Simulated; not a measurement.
# Relaxation around Ti on the C site in C

Ti on the C site in C, a crystal with space group Fd3̄m: charge state −1, in a supercell of 128 atoms whose total spin moment was set to 1 μB. The atoms were relaxed with PBEsol.

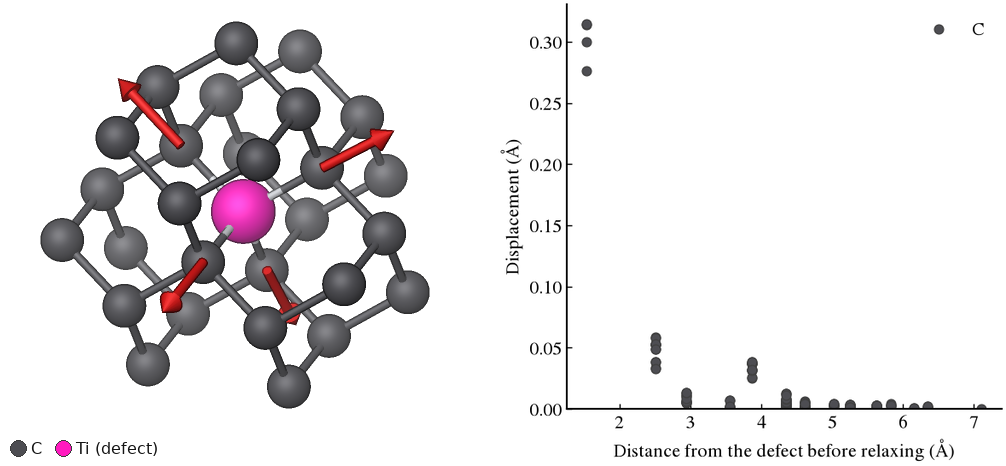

Left: the surroundings of the defect before relaxing, with arrows 5 times as long as the displacements. Right: how far each other atom moves.

The nearest neighbours of the Ti atom are four C. Their distance from it grows from 1.54 to 1.84 Å on average. The largest displacement of another atom is 0.31 Å; beyond 5.0 Å, half the shortest distance between a defect and its periodic image, no atom moves by more than 0.01 Å.

Run time: 7.2 min on 4 threads of Arm Neoverse V2, shared host (relaxation of atoms, PBEsol, spin-polarised, TiC127, 128 atoms, charge -1, k-mesh 1×1×1, cutoff 420 eV).
